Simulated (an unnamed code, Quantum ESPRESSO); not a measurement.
# Screening and band shifts of honeycomb GaAs, 1 layer, part 3 of 6

Aim: how honeycomb GaAs, 1 layer screens a field along its normal, and what the field does to its bands.

Quantum ESPRESSO 7.5; plane-wave DFT, LDA, GBRV ultrasoft pseudopotentials; geometry and cross-check by the unnamed code with PAW datasets.

So far. Step 3 (SCF with pw.x: no field): The run needed 13 iterations to bring the estimated error under 1e-09 Ry; the largest force on any atom, held or free, is 0.20 eV/Å. Step 4 (Electrostatic potential): The vacuum is flat to 0.1 meV/Å, so its level is well defined. Inside the slab the curve depends on the local part of the pseudopotentials; only the vacuum level has a meaning of its own.

### 5. Band structure: no field

The density is frozen and the levels are solved along a path.

f0.bands.in reads:

```
&control
  prefix = 'f0.bands'
  outdir = './out'
  pseudo_dir = './pseudo'
  calculation = 'bands'
  tefield = .true.
  dipfield = .true.
/
&system
  ibrav = 0
  nat = 2
  ntyp = 2
  ecutwfc = 40
  ecutrho = 200
  occupations = 'smearing'
  smearing = 'fd'
  degauss = 0.004
  edir = 3
  emaxpos = 0.97
  eopreg = 0.04
  eamp = 0.0
  nbnd = 18
/
&electrons
  conv_thr = 1e-07
  mixing_beta = 0.4
  electron_maxstep = 120
  mixing_mode = 'local-TF'
/
ATOMIC_SPECIES
  As  74.9216  as_lda_v1.uspp.F.UPF
  Ga  69.7230  ga_lda_v1.4.uspp.F.UPF
CELL_PARAMETERS angstrom
  4.04654151092871 0.00000000000000 -0.00000000000000
  -2.02327075546435 3.50440774593253 0.00000000000000
  -0.00000000000000 0.00000000000000 17.58000000000000
ATOMIC_POSITIONS crystal
  As  0.666666666667 0.333333333333 0.483513096955
  Ga  0.333333333333 0.666666666667 0.516486903045
K_POINTS crystal_b
4
  0.0000000000 0.0000000000 0.0000000000 14
  0.5000000000 0.0000000000 0.0000000000 14
  0.3333333333 0.3333333333 0.0000000000 14
  0.0000000000 0.0000000000 0.0000000000 1
```

Run with:

```console
$ cp -r out/f0.save out/f0.bands.save
$ cp out/f0.xml out/f0.bands.xml
$ OMP_NUM_THREADS=1 mpirun -n 4 pw.x -nk 4 -in f0.bands.in > f0.bands.out
```

Output:

```text
[banner, memory and clock lines left out]
Program PWSCF v.7.5 starts

          URL

     Presently no symmetry can be used with electric field

     Atomic positions and unit cell read from directory:
     ./out/f0.bands.save/

     G-vector sticks info

     bravais-lattice index     =            0
     lattice parameter (alat)  =       7.6469  a.u.
     unit-cell volume          =    1682.3413 (a.u.)^3
     number of atoms/cell      =            2
     number of atomic types    =            2
     number of electrons       =        24.00
     number of Kohn-Sham states=           18
     kinetic-energy cutoff     =      40.0000  Ry
     charge density cutoff     =     200.0000  Ry
     Exchange-correlation=  SLA  PZ   NOGX NOGC
                           (   1   1   0   0   0   0   0)

     celldm(1)=   7.646855  celldm(2)=   0.000000  celldm(3)=   0.000000
     celldm(4)=   0.000000  celldm(5)=   0.000000  celldm(6)=   0.000000

     crystal axes: (cart. coord. in units of alat)
               a(1) = (   1.000000   0.000000  -0.000000 )
               a(2) = (  -0.500000   0.866025   0.000000 )
               a(3) = (  -0.000000   0.000000   4.344451 )

     reciprocal axes: (cart. coord. in units 2 pi/alat)
               b(1) = (  1.000000  0.577350  0.000000 )
               b(2) = ( -0.000000  1.154701 -0.000000 )
               b(3) = (  0.000000  0.000000  0.230179 )

     PseudoPot. # 1 for As read from file:
     ./pseudo/as_lda_v1.uspp.F.UPF
     Pseudo is Ultrasoft + core correction, Zval =  5.0
     Generated by new atomic code, or converted to UPF format
     Using radial grid of  875 points,  6 beta functions with:
                l(1) =   0
                l(2) =   0
                l(3) =   1
                l(4) =   1
                l(5) =   2
                l(6) =   2
     Q(r) pseudized with  8 coefficients,  rinner =    1.300   1.300   1.300
                                                       1.300   1.300

     PseudoPot. # 2 for Ga read from file:
     ./pseudo/ga_lda_v1.4.uspp.F.UPF
     Pseudo is Ultrasoft + core correction, Zval = 19.0
     Generated by new atomic code, or converted to UPF format
     Using radial grid of  871 points,  6 beta functions with:
                l(1) =   0
                l(2) =   0
                l(3) =   1
                l(4) =   1
                l(5) =   2
                l(6) =   2
     Q(r) pseudized with  8 coefficients,  rinner =    1.250   1.250   1.250
                                                       1.250   1.250

     atomic species   valence    mass     pseudopotential
     As                5.00    74.92160     As( 1.00)
     Ga               19.00    69.72300     Ga( 1.00)

     No symmetry found

   Cartesian axes

     site n.     atom                  positions (alat units)
         1        As     tau(   1) = (   0.5000000   0.2886751   2.1005988  )
         2        Ga     tau(   2) = (  -0.0000000   0.5773503   2.2438519  )

     number of k points=    43  Fermi-Dirac smearing, width (Ry)=  0.0040
                       cart. coord. in units 2pi/alat
        k(    1) = (   0.0000000   0.0000000   0.0000000), wk =   0.0465116
        k(    2) = (   0.0357143   0.0206197   0.0000000), wk =   0.0465116
        k(    3) = (   0.0714286   0.0412393   0.0000000), wk =   0.0465116
        k(    4) = (   0.1071429   0.0618590   0.0000000), wk =   0.0465116
        k(    5) = (   0.1428571   0.0824786   0.0000000), wk =   0.0465116
        k(    6) = (   0.1785714   0.1030983   0.0000000), wk =   0.0465116
        k(    7) = (   0.2142857   0.1237179   0.0000000), wk =   0.0465116
        k(    8) = (   0.2500000   0.1443376   0.0000000), wk =   0.0465116
        k(    9) = (   0.2857143   0.1649572   0.0000000), wk =   0.0465116
        k(   10) = (   0.3214286   0.1855769   0.0000000), wk =   0.0465116
        k(   11) = (   0.3571429   0.2061965   0.0000000), wk =   0.0465116
        k(   12) = (   0.3928571   0.2268162   0.0000000), wk =   0.0465116
        k(   13) = (   0.4285714   0.2474358   0.0000000), wk =   0.0465116
        k(   14) = (   0.4642857   0.2680555   0.0000000), wk =   0.0465116
        k(   15) = (   0.5000000   0.2886751   0.0000000), wk =   0.0465116
        k(   16) = (   0.4880952   0.3092948   0.0000000), wk =   0.0465116
        k(   17) = (   0.4761905   0.3299144   0.0000000), wk =   0.0465116
        k(   18) = (   0.4642857   0.3505341   0.0000000), wk =   0.0465116
        k(   19) = (   0.4523810   0.3711537   0.0000000), wk =   0.0465116
        k(   20) = (   0.4404762   0.3917734   0.0000000), wk =   0.0465116
        k(   21) = (   0.4285714   0.4123930   0.0000000), wk =   0.0465116
        k(   22) = (   0.4166667   0.4330127   0.0000000), wk =   0.0465116
        k(   23) = (   0.4047619   0.4536324   0.0000000), wk =   0.0465116
        k(   24) = (   0.3928571   0.4742520   0.0000000), wk =   0.0465116
        k(   25) = (   0.3809524   0.4948717   0.0000000), wk =   0.0465116
        k(   26) = (   0.3690476   0.5154913   0.0000000), wk =   0.0465116
        k(   27) = (   0.3571429   0.5361110   0.0000000), wk =   0.0465116
        k(   28) = (   0.3452381   0.5567306   0.0000000), wk =   0.0465116
        k(   29) = (   0.3333333   0.5773503   0.0000000), wk =   0.0465116
        k(   30) = (   0.3095238   0.5361110   0.0000000), wk =   0.0465116
        k(   31) = (   0.2857143   0.4948717   0.0000000), wk =   0.0465116
        k(   32) = (   0.2619048   0.4536324   0.0000000), wk =   0.0465116
        k(   33) = (   0.2380952   0.4123930   0.0000000), wk =   0.0465116
        k(   34) = (   0.2142857   0.3711537   0.0000000), wk =   0.0465116
        k(   35) = (   0.1904762   0.3299144   0.0000000), wk =   0.0465116
        k(   36) = (   0.1666667   0.2886751   0.0000000), wk =   0.0465116
        k(   37) = (   0.1428571   0.2474358   0.0000000), wk =   0.0465116
        k(   38) = (   0.1190476   0.2061965   0.0000000), wk =   0.0465116
        k(   39) = (   0.0952381   0.1649572   0.0000000), wk =   0.0465116
        k(   40) = (   0.0714286   0.1237179   0.0000000), wk =   0.0465116
        k(   41) = (   0.0476190   0.0824786   0.0000000), wk =   0.0465116
        k(   42) = (   0.0238095   0.0412393   0.0000000), wk =   0.0465116
        k(   43) = (   0.0000000   0.0000000   0.0000000), wk =   0.0465116

     Dense  grid:    80369 G-vectors     FFT dimensions: (  36,  36, 150)

     Smooth grid:    57613 G-vectors     FFT dimensions: (  32,  32, 135)

     The potential is recalculated from file :
     ./out/f0.bands.save/charge-density

     negative rho (up, down):  4.102E-04 0.000E+00

     Adding external electric field

[...]
3.2453   3.7683

          k = 0.3214 0.1856 0.0000 (  7177 PWs)   bands (ev):

   -96.9235 -96.8273 -96.8273 -17.7834 -17.7117 -17.6990 -17.6629 -17.6438
   -13.6006  -8.1204  -4.5293  -4.4272  -1.1041  -0.1146   2.1796   3.1575
     3.5031   4.2774

          k = 0.3571 0.2062 0.0000 (  7170 PWs)   bands (ev):

   -96.9235 -96.8273 -96.8273 -17.7853 -17.7106 -17.6980 -17.6636 -17.6415
   -13.4421  -8.4900  -4.6374  -4.2580  -1.2393  -0.2976   2.3374   3.4382
     3.7710   4.5526

          k = 0.3929 0.2268 0.0000 (  7190 PWs)   bands (ev):

   -96.9235 -96.8274 -96.8274 -17.7870 -17.7096 -17.6972 -17.6641 -17.6395
   -13.2946  -8.8051  -4.7240  -4.0910  -1.3742  -0.4700   2.5398   3.7257
     4.0452   4.6887

          k = 0.4286 0.2474 0.0000 (  7176 PWs)   bands (ev):

   -96.9235 -96.8274 -96.8273 -17.7883 -17.7087 -17.6967 -17.6645 -17.6379
   -13.1717  -9.0491  -4.7870  -3.9443  -1.4966  -0.6067   2.7679   3.9575
     4.2950   4.6661

          k = 0.4643 0.2681 0.0000 (  7182 PWs)   bands (ev):

   -96.9235 -96.8274 -96.8274 -17.7892 -17.7082 -17.6964 -17.6647 -17.6369
   -13.0890  -9.2052  -4.8253  -3.8407  -1.5863  -0.6927   2.9815   3.9728
     4.5285   4.7935

          k = 0.5000 0.2887 0.0000 (  7174 PWs)   bands (ev):

   -96.9234 -96.8274 -96.8273 -17.7895 -17.7080 -17.6963 -17.6648 -17.6366
   -13.0596  -9.2590  -4.8381  -3.8028  -1.6199  -0.7218   3.0834   3.9128
     4.6650   4.8418

          k = 0.4881 0.3093 0.0000 (  7180 PWs)   bands (ev):

   -96.9235 -96.8274 -96.8274 -17.7894 -17.7081 -17.6963 -17.6648 -17.6367
   -13.0571  -9.2584  -4.8730  -3.7920  -1.6067  -0.6925   3.0817   3.9169
     4.5350   4.9174

          k = 0.4762 0.3299 0.0000 (  7184 PWs)   bands (ev):

   -96.9235 -96.8274 -96.8274 -17.7891 -17.7081 -17.6965 -17.6647 -17.6369
   -13.0495  -9.2565  -4.9700  -3.7634  -1.5734  -0.6026   3.0751   3.9291
     4.3332   4.9476

          k = 0.4643 0.3505 0.0000 (  7188 PWs)   bands (ev):

   -96.9235 -96.8274 -96.8274 -17.7885 -17.7082 -17.6966 -17.6645 -17.6372
   -13.0372  -9.2538  -5.1118  -3.7245  -1.5331  -0.4487   3.0584   3.9490
     4.1335   4.9746

          k = 0.4524 0.3712 0.0000 (  7172 PWs)   bands (ev):

   -96.9235 -96.8274 -96.8273 -17.7878 -17.7083 -17.6969 -17.6643 -17.6377
   -13.0203  -9.2506  -5.2808  -3.6809  -1.4973  -0.2321   3.0226   3.9605
     3.9763   5.0103

          k = 0.4405 0.3918 0.0000 (  7180 PWs)   bands (ev):

   -96.9235 -96.8274 -96.8274 -17.7869 -17.7085 -17.6971 -17.6641 -17.6382
   -12.9994  -9.2477  -5.4623  -3.6349  -1.4713   0.0396   2.9568   3.8334
     4.0102   5.0553

          k = 0.4286 0.4124 0.0000 (  7184 PWs)   bands (ev):

   -96.9235 -96.8274 -96.8274 -17.7860 -17.7086 -17.6974 -17.6638 -17.6388
   -12.9752  -9.2457  -5.6453  -3.5874  -1.4558   0.3555   2.8572   3.7619
     4.0494   5.1085

          k = 0.4167 0.4330 0.0000 (  7178 PWs)   bands (ev):

   -96.9235 -96.8274 -96.8274 -17.7850 -17.7088 -17.6977 -17.6635 -17.6395
   -12.9483  -9.2455  -5.8213  -3.5386  -1.4498   0.7047   2.7342   3.7400
     4.0919   5.1637

          k = 0.4048 0.4536 0.0000 (  7184 PWs)   bands (ev):

   -96.9235 -96.8274 -96.8274 -17.7841 -17.7089 -17.6979 -17.6632 -17.6401
   -12.9200  -9.2479  -5.9835  -3.4893  -1.4522   1.0763   2.6058   3.7529
     4.1346   5.1685

          k = 0.3929 0.4743 0.0000 (  7188 PWs)   bands (ev):

   -96.9235 -96.8274 -96.8274 -17.7833 -17.7090 -17.6981 -17.6629 -17.6408
   -12.8913  -9.2532  -6.1269  -3.4404  -1.4618   1.4574   2.4906   3.7854
     4.1736   5.0643

          k = 0.3810 0.4949 0.0000 (  7184 PWs)   bands (ev):

   -96.9235 -96.8274 -96.8274 -17.7826 -17.7090 -17.6983 -17.6627 -17.6413
   -12.8637  -9.2616  -6.2474  -3.3935  -1.4771   1.8208   2.4152   3.8215
     4.2059   4.9376

          k = 0.3690 0.5155 0.0000 (  7164 PWs)   bands (ev):

   -96.9234 -96.8274 -96.8274 -17.7820 -17.7090 -17.6985 -17.6624 -17.6418
   -12.8389  -9.2721  -6.3422  -3.3510  -1.4959   2.0644   2.4735   3.8399
     4.2386   4.8346

          k = 0.3571 0.5361 0.0000 (  7166 PWs)   bands (ev):

   -96.9235 -96.8274 -96.8274 -17.7816 -17.7090 -17.6986 -17.6622 -17.6421
   -12.8188  -9.2832  -6.4099  -3.3160  -1.5150   2.1008   2.7287   3.8256
     4.2924   4.7550

          k = 0.3452 0.5567 0.0000 (  7164 PWs)   bands (ev):

   -96.9234 -96.8274 -96.8274 -17.7814 -17.7090 -17.6987 -17.6621 -17.6423
   -12.8053  -9.2923  -6.4499  -3.2921  -1.5301   2.0851   2.9693   3.8065
     4.3702   4.6640

          k = 0.3333 0.5774 0.0000 (  7152 PWs)   bands (ev):

   -96.9234 -96.8273 -96.8273 -17.7814 -17.7090 -17.6987 -17.6621 -17.6423
   -12.8004  -9.2961  -6.4630  -3.2833  -1.5363   2.0771   3.0569   3.8158
     4.4065   4.6272

          k = 0.3095 0.5361 0.0000 (  7180 PWs)   bands (ev):

   -96.9235 -96.8274 -96.8274 -17.7816 -17.7091 -17.6986 -17.6622 -17.6422
   -12.8231  -9.2733  -6.4145  -3.3237  -1.5032   2.1087   2.8657   3.5966
     4.3462   4.6170

          k = 0.2857 0.4949 0.0000 (  7168 PWs)   bands (ev):

   -96.9234 -96.8274 -96.8274 -17.7819 -17.7095 -17.6984 -17.6625 -17.6418
   -12.8958  -9.1879  -6.2806  -3.4465  -1.3939   2.1507   2.5896   3.1924
     3.9904   4.8878

          k = 0.2619 0.4536 0.0000 (  7196 PWs)   bands (ev):

   -96.9235 -96.8275 -96.8274 -17.7821 -17.7103 -17.6981 -17.6627 -17.6417
   -13.0172  -9.0241  -6.0791  -3.6340  -1.2153   1.9938   2.4651   2.8921
     3.6154   4.5287

          k = 0.2381 0.4124 0.0000 (  7176 PWs)   bands (ev):

   -96.9234 -96.8274 -96.8274 -17.7820 -17.7114 -17.6980 -17.6628 -17.6421
   -13.1772  -8.7795  -5.8260  -3.8578  -0.9920   1.6904   2.2226   2.9521
     3.2694   4.1229

          k = 0.2143 0.3712 0.0000 (  7176 PWs)   bands (ev):

   -96.9234 -96.8274 -96.8274 -17.7816 -17.7125 -17.6983 -17.6627 -17.6432
   -13.3607  -8.4608  -5.5350  -4.0927  -0.7544   1.3812   1.9079   2.9638
     3.1598   3.7897

          k = 0.1905 0.3299 0.0000 (  7184 PWs)   bands (ev):

   -96.9235 -96.8274 -96.8273 -17.7808 -17.7135 -17.6989 -17.6623 -17.6449
   -13.5532  -8.0790  -5.2191  -4.3196  -0.5395   1.0982   1.6292   2.7255
     3.1823   3.5875

          k = 0.1667 0.2887 0.0000 (  7178 PWs)   bands (ev):

   -96.9235 -96.8274 -96.8273 -17.7800 -17.7142 -17.7001 -17.6616 -17.6470
   -13.7425  -7.6471  -4.8913  -4.5233  -0.3963   0.8575   1.4133   2.5522
     2.9730   3.3667

          k = 0.1429 0.2474 0.0000 (  7193 PWs)   bands (ev):

   -96.9235 -96.8274 -96.8273 -17.7792 -17.7146 -17.7018 -17.6608 -17.6492
   -13.9194  -7.1816  -4.6893  -4.5645  -0.3799   0.6702   1.2792   2.4369
     2.7463   3.1707

          k = 0.1190 0.2062 0.0000 (  7197 PWs)   bands (ev):

   -96.9235 -96.8274 -96.8273 -17.7789 -17.7144 -17.7038 -17.6598 -17.6514
   -14.0772  -6.7096  -4.7913  -4.2560  -0.5147   0.5274   1.2369   2.3399
     2.5614   3.0519

          k = 0.0952 0.1650 0.0000 (  7203 PWs)   bands (ev):

   -96.9235 -96.8275 -96.8273 -17.7789 -17.7138 -17.7060 -17.6588 -17.6532
   -14.2111  -6.2846  -4.7827  -3.9800  -0.7809   0.4069   1.2757   2.2242
     2.4234   2.7920

          k = 0.0714 0.1237 0.0000 (  7205 PWs)   bands (ev):

   -96.9235 -96.8275 -96.8273 -17.7794 -17.7130 -17.7081 -17.6579 -17.6547
   -14.3181  -5.9919  -4.5866  -3.7514  -1.1545   0.3023   1.3724   2.1063
     2.3054   2.3184

          k = 0.0476 0.0825 0.0000 (  7215 PWs)   bands (ev):

   -96.9235 -96.8275 -96.8274 -17.7801 -17.7121 -17.7097 -17.6572 -17.6558
   -14.3958  -5.8606  -4.1922  -3.5816  -1.6126   0.2197   1.4985   1.9337
     2.0305   2.2300

          k = 0.0238 0.0412 0.0000 (  7243 PWs)   bands (ev):

   -96.9235 -96.8275 -96.8275 -17.7806 -17.7114 -17.7108 -17.6567 -17.6564
   -14.4429  -5.8204  -3.7193  -3.4777  -2.0953   0.1668   1.6118   1.7277
     1.9676   2.1747

          k = 0.0000 0.0000 0.0000 (  7249 PWs)   bands (ev):

   -96.9235 -96.8275 -96.8275 -17.7808 -17.7112 -17.7112 -17.6566 -17.6566
   -14.4587  -5.8127  -3.4429  -3.4429  -2.3717   0.1486   1.6590   1.6590
     1.9478   2.1549

     XML data file, pseudopotentials, collected wavefunctions

                                        0.00s GPU  (     715 calls)
[key lines of the parts left out:]
Dipole field          0.0008 Ry au,
```

This step gave:

```
gap by band count : 0.9116 eV
```

Band numbers count within the set of bands kept for display. Electronic bands along the path, in eV, zero at the highest filled level of the SCF mesh; v1 is the highest filled band, c1 the lowest empty one:

| point | v3 | v2 | v1 | c1 | c2 | c3 | c4 |
| --- | --- | --- | --- | --- | --- | --- | --- |
| Γ | -2.53 | -0.16 | -0.16 | 0.91 | 3.43 | 4.94 | 4.94 |
| M | -5.98 | -1.55 | -0.52 | 1.66 | 2.56 | 6.37 | 7.20 |
| K | -6.01 | -3.18 | 0.00 | 1.75 | 5.36 | 6.34 | 7.10 |
| Γ | -2.53 | -0.16 | -0.16 | 0.91 | 3.43 | 4.94 | 4.94 |

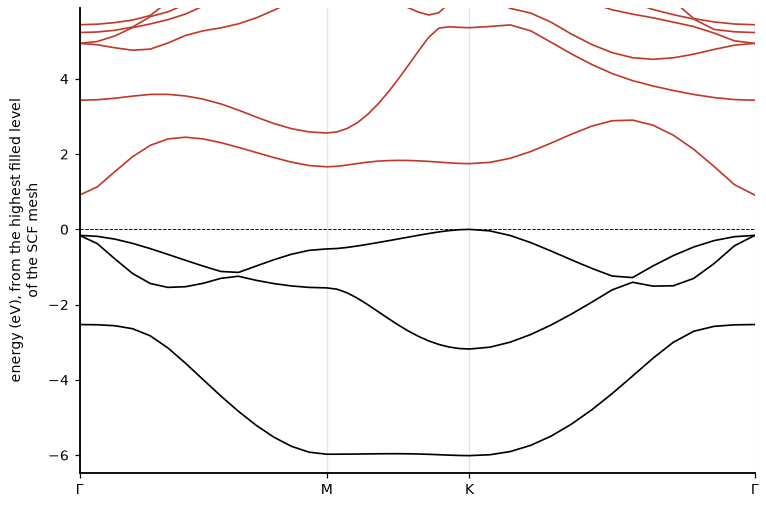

Electronic bands along the path; lines of filled and empty bands in two colours.

Along this path the valence top lies at K and the conduction bottom at Γ.

### 6. Ground state: field 0.1 V/Å

eamp is the field in Hartree atomic units (1 a.u. = 51.42 V/Å). With dipfield on, it is the field in the vacuum beside an isolated sheet. The run starts from the density of the one before.

f1.in reads:

```
&control
  prefix = 'f1'
  outdir = './out'
  pseudo_dir = './pseudo'
  calculation = 'scf'
  tprnfor = .true.
  tefield = .true.
  dipfield = .true.
/
&system
  ibrav = 0
  nat = 2
  ntyp = 2
  ecutwfc = 40
  ecutrho = 200
  occupations = 'smearing'
  smearing = 'fd'
  degauss = 0.004
  edir = 3
  emaxpos = 0.97
  eopreg = 0.04
  eamp = 0.00194469
/
&electrons
  conv_thr = 1e-09
  mixing_beta = 0.4
  electron_maxstep = 120
  mixing_mode = 'plain'
  startingpot = 'file'
/
ATOMIC_SPECIES
  As  74.9216  as_lda_v1.uspp.F.UPF
  Ga  69.7230  ga_lda_v1.4.uspp.F.UPF
CELL_PARAMETERS angstrom
  4.04654151092871 0.00000000000000 -0.00000000000000
  -2.02327075546435 3.50440774593253 0.00000000000000
  -0.00000000000000 0.00000000000000 17.58000000000000
ATOMIC_POSITIONS crystal
  As  0.666666666667 0.333333333333 0.483513096955
  Ga  0.333333333333 0.666666666667 0.516486903045
K_POINTS automatic
  12 12 1 0 0 0
```

Run with:

```console
$ cp -r out/f0.save out/f1.save
$ OMP_NUM_THREADS=1 mpirun -n 4 pw.x -nk 4 -in f1.in > f1.out
```

Output:

```text
[banner, memory and clock lines left out]
Program PWSCF v.7.5 starts
[...]
number of electrons       =        24.00
     number of Kohn-Sham states=           16
     kinetic-energy cutoff     =      40.0000  Ry
     charge density cutoff     =     200.0000  Ry
[...]
number of k points=    74  Fermi-Dirac smearing, width (Ry)=  0.0040
[...]
Dense  grid:    80369 G-vectors     FFT dimensions: (  36,  36, 150)
[...]
The initial density is read from file :
[...]
negative rho (up, down):  4.102E-04 0.000E+00
[...]
Starting wfcs are   16 randomized atomic wfcs
[...]
negative rho (up, down):  4.102E-04 0.000E+00
[...]
estimated scf accuracy    <       0.00154382 Ry
[...]
negative rho (up, down):  4.102E-04 0.000E+00
[...]
estimated scf accuracy    <       0.00135901 Ry
[...]
negative rho (up, down):  4.104E-04 0.000E+00
[...]
estimated scf accuracy    <       0.00000219 Ry
[...]
negative rho (up, down):  4.105E-04 0.000E+00
[...]
estimated scf accuracy    <       0.00000058 Ry
[...]
negative rho (up, down):  4.106E-04 0.000E+00
[...]
estimated scf accuracy    <       0.00000003 Ry
[...]
negative rho (up, down):  4.106E-04 0.000E+00
[...]
estimated scf accuracy    <          4.3E-09 Ry
[...]
negative rho (up, down):  4.105E-04 0.000E+00
[...]
Computed dipole along edir(3) :
        Dipole                0.1516 Ry au,          0.3854 Debye
        Dipole field          0.0011 Ry au,
        E field amplitude [Ha a.u.]:  1.9447E-03
        Potential amp.        0.0518 Ry
        Total length         31.8925 bohr
[...]
the Fermi energy is    -2.7862 ev
!    total energy              =    -454.74275793 Ry
     estimated scf accuracy    <          7.5E-10 Ry
     smearing contrib. (-TS)   =      -0.00000046 Ry
     internal energy E=F+TS    =    -454.74275746 Ry
[...]
one-electron contribution =   -1029.60316944 Ry
     hartree contribution      =     513.72994512 Ry
     xc contribution           =     -78.70332459 Ry
     ewald contribution        =     139.83420942 Ry
     electric field correction =      -0.00041797 Ry
     convergence has been achieved in   7 iterations
     negative rho (up, down):  4.105E-04 0.000E+00
[...]
Total force =     0.010607     Total SCF correction =     0.000293
[...]
```

This step gave:

- free energy: -6187.0904 eV
- Fermi energy: -2.786 eV
- dipole along the normal: 0.08024 e·Å
- valence top, on the run's zero: -3.271 eV
- conduction bottom, on the run's zero: -2.363 eV
- gap by band count: 0.9078 eV

The dipole goes from 0.0550 to 0.0802 e Å, 0.2519 e Å per V/Å.

### 7. Potential by pp.x

f1.pot.in reads:

```
&inputpp
  prefix = 'f1'
  outdir = './out'
  filplot = 'f1.pot.dat'
  plot_num = 11
/
```

Run with:

```console
$ OMP_NUM_THREADS=1 mpirun -n 4 pp.x -in f1.pot.in > f1.pot.out
```

Numbers from this step:

```
slope of the potential above                                          : 0.1000 eV/Å
upper vacuum line continued to the top atoms, over the valence top    : 4.954 eV
slope of the potential below                                          : 0.09993 eV/Å
lower vacuum line continued to the bottom atoms, over the valence top : 5.919 eV
```

The slope in the vacuum is 0.100 eV/Å for an applied 0.10 V/Å, as it should be.

(Continued in part 4 of 6.)

[Logs are printed without paths, hosts, clocks, repeated set-up lines and the standing remarks that a program may print on its own settings, such as how far it seeks lower states.]

[Hosts, paths, dates, database ids (printed as entryN), source tags and the programs' standing remarks are cut or masked in the printed files.]

[Maps of the electrostatic potential energy from the unnamed code leave out the sawtooth potential of an applied field or a dipole correction, so their vacuum need not be flat; planar profiles and work functions include it.]
